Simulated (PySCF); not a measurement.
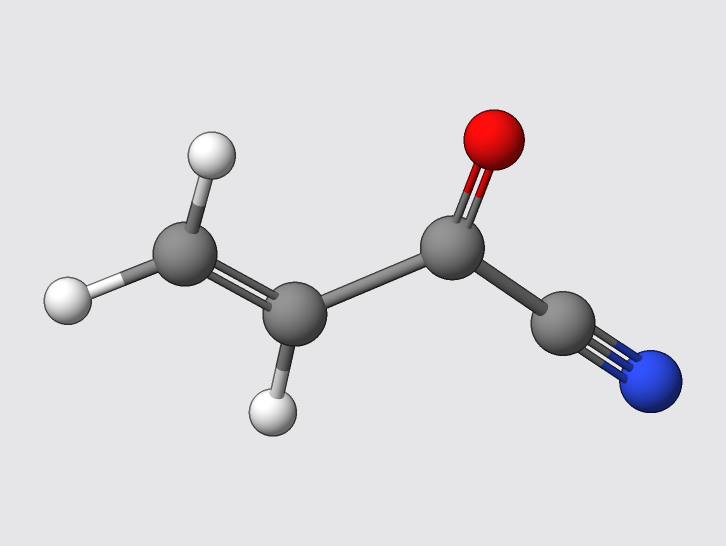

Double and triple bonds are drawn as two and three sticks. Colours: carbon grey, oxygen red, nitrogen blue, hydrogen white.

The geometry was computed by an optimisation with PBE0-D3(BJ)/def2-SVP. No frequency run is at hand to confirm it as a minimum.

### Which formula does it have?

C4H3NO, 9 atoms: 4 carbon, 3 hydrogen, 1 nitrogen and 1 oxygen.

### Which point group does it belong to?

Cs.

### How many atoms are distinct by symmetry?

9: 1 C, 1 C, 1 C, 1 O, 1 C, 1 N, 1 H, 1 H, 1 H.

Run time: the PBE0-D3(BJ)/def2-SVP geometry optimisation behind this (9 atoms in its input) took 41 s of wall time on one thread (processor not recorded).
